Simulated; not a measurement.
**Run report: C$_{2}$HCl$_{2}$Si, single-point calculation**

The run: single-point calculation of C$_{2}$HCl$_{2}$Si, multiplicity 2. Method and program: HF/def2-SV(P), UHF.

A bond length was changed on purpose from its optimised value.

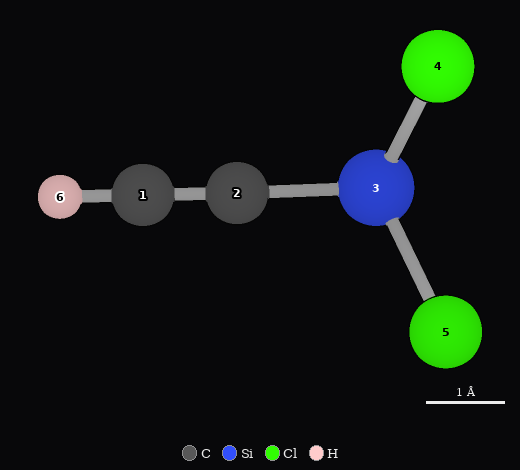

**Figure 1.** The input geometry (ball-and-stick view, seen on its broad side; atoms are numbered from 1 in the order of the input). Bond lengths as drawn: Cl–Si 2.04 to 2.15 Å, C–C 1.21 Å, C–H 1.07 Å and C–Si 1.80 Å.

The input:
```yaml
basis:
  gaussian:
    orbitals: def2-SV_P_.json
crystal:
  periodic: [false, false, false]
  atoms:
    - symbol: C
      position_ang: [1.369568, 0.407480, 1.162712]
    - symbol: C
      position_ang: [0.566568, 0.019380, 0.348412]
    - symbol: Si
      position_ang: [-0.459332, -0.659820, -0.970588]
    - symbol: Cl
      position_ang: [-1.868932, -1.906620, -0.174888]
    - symbol: Cl
      position_ang: [-1.406000, 0.937000, -2.046300]
    - symbol: H
      position_ang: [2.065468, 0.758480, 1.890612]
magnetization:
  spin_polarized: true
  initial_magnetization: 1
hamiltonian:
  xc: hf
```

Run on 1 thread of Arm Neoverse V2, 128 GiB of memory available, shared host.

Command:
```bash
dft run input.yaml --threads 1 --pin off --max-ram 2610MiB --events-out events.jsonl --progress --plain --runs-dir runs
```

Log:
```
Functional definition: HF
  name "HF"
  exchange = exact_x
  correlation = 0
807 factors; integrals over basis functions are off by at most 7.9e-4 eV
mean field evaluation 1: about -34931.6363 eV, gradient 1.9e1 eV
mean field evaluation 2: about -34931.6438 eV, gradient 1.9e1 eV
mean field evaluation 4: about -34934.2841 eV, gradient 2.5e0 eV
mean field evaluation 8: about -34934.3699 eV, gradient 1.9e-1 eV
mean field evaluation 16: about -34934.3777 eV, gradient 2.0e-5 eV
mean field evaluation 32: about -34934.3722 eV, gradient 1.6e-1 eV
mean field evaluation 64: about -34934.3468 eV, gradient 1.3e0 eV
mean field -34934.37766474 eV, -1283.8146998074 hartree, gradient 2.0e-5 eV, S^2 0.798566; 1 other end points of the search recorded, 0 dependent functions left out
reference -34934.37766474 eV, -1283.8146998074 hartree; 31, 30 occupied and 53, 54 virtual orbitals, 807 factors
Total energy: -34934.37766474 eV, -1283.8146998074 hartree
```

Summary:

| quantity | value |
| --- | --- |
| outcome | converged |
| total energy | −1283.814700 hartree |
| basis functions | 84 |
| ⟨S²⟩ | 0.799 |
| SCF solution under orbital rotations | stable |
| wall time | 4.8 s |
| peak memory | 0.22 GiB |
